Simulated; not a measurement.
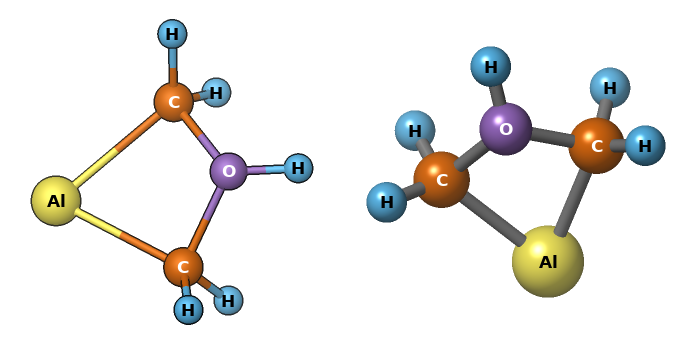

Both panels show the same species.

The geometry was computed by an optimisation with PBE0-D4/def2-TZVP. No frequency run is at hand to confirm it as a minimum.

Give the formula.

C₂H₅AlO, 9 atoms: 2 carbon, 5 hydrogen, 1 aluminium and 1 oxygen.

How many sets of symmetry-equivalent atoms are there?

6: 2 C, 1 O, 1 Al, 2 H, 2 H, 1 H.

Which point group does it belong to?

Cs.

More results for the same structure follow; atom numbers are the same in all pictures, views and colours differ.

**Geometry**

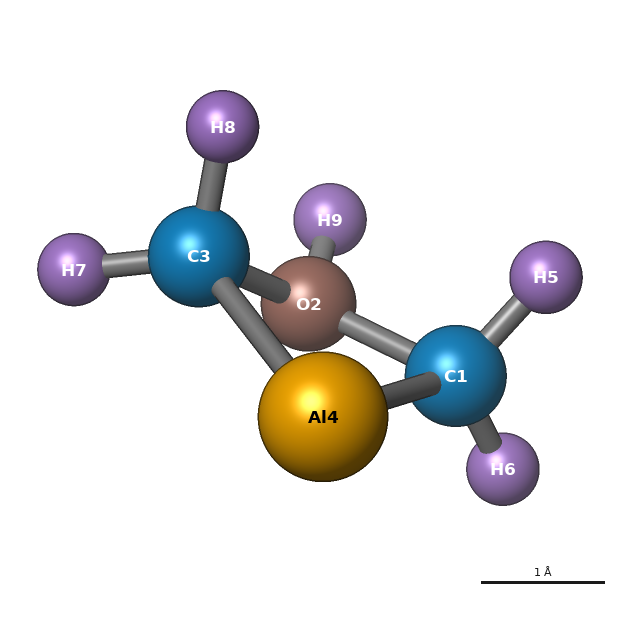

Atoms carry their numbers in the input. No frequency run is at hand to confirm it as a minimum.

Estimate the angles C1–O2–C3, C1–O2–H9, O2–C1–Al4, O2–C1–H6, O2–C1–H5, Al4–C1–H6, Al4–C1–H5, C1–Al4–C3.

```
    angle  degrees
 C1–O2–C3    103.3
 C1–O2–H9    116.4
O2–C1–Al4     92.6
 O2–C1–H6    105.7
 O2–C1–H5    106.6
Al4–C1–H6    126.8
Al4–C1–H5    112.8
C1–Al4–C3     66.7
```

**Electronic properties**

No frequency run is at hand to confirm it as a minimum. Method: RKS PBE0-D4/def2-TZVPP.

Give the HOMO–LUMO gap at this level.

3.57 eV.

Estimate the HOMO energy (Kohn–Sham orbital).

−4.38 eV.

What is the dispersion correction?

−14.1 kJ/mol.

**Charges**

The questions are on Mulliken charges. No frequency run is at hand to confirm it as a minimum. Level of theory: RKS PBE0-D4/def2-TZVP.

Give the Mulliken charges atom by atom.

```
atom  value (e)
  C1      −0.36
  O2      −0.15
  C3      −0.36
 Al4       0.00
  H5       0.13
  H6       0.14
  H7       0.14
  H8       0.13
  H9       0.34
```

**Dipole moment**

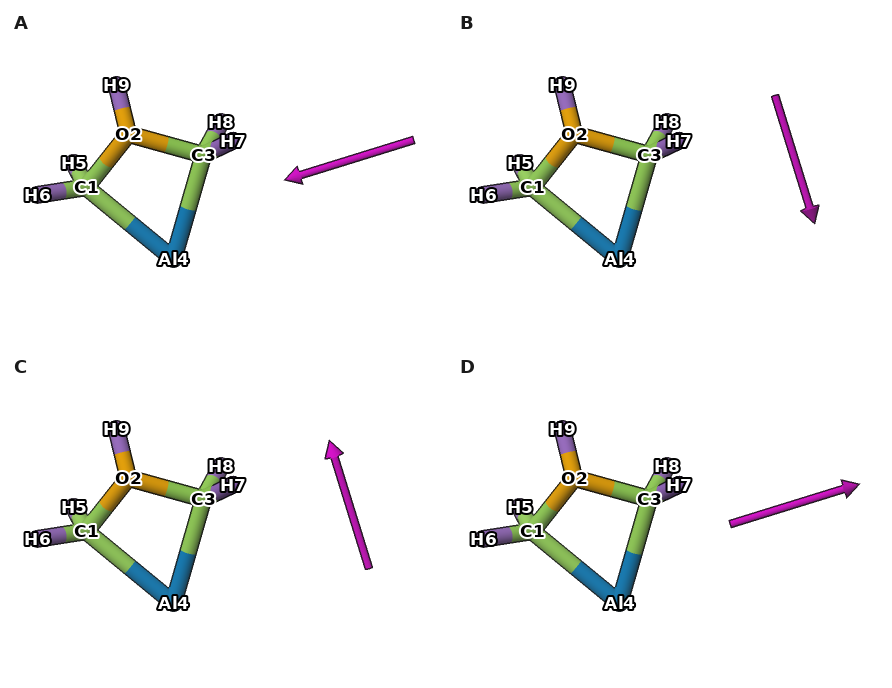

The same molecule four times, each with an arrow. No frequency run is at hand to confirm it as a minimum. Properties computed with RKS PBE0-D4/def2-TZVP.

Which arrow points along the dipole moment, from the negative to the positive end?

C. The dipole moment is 6.11 D; it points from the side of Al4 to the side of H9 (the outermost atoms at the two ends).

Mulliken values depend strongly on the basis set and can even reverse the polarity of a bond.

Wall times with 9 atoms in the input: PBE0-D4/def2-TZVPP, 2.7 s; PBE0-D4/def2-TZVP, 23 s. They ran on 2 threads of Arm Neoverse V2. Launch command: `dft run in.yaml --threads 2 --pin off --events-out ev --progress --plain --max-ram 4352MiB`. The times give a sense of scale, and aren't a controlled comparison. The hosts were shared, so the times are rough. The program was a development build.
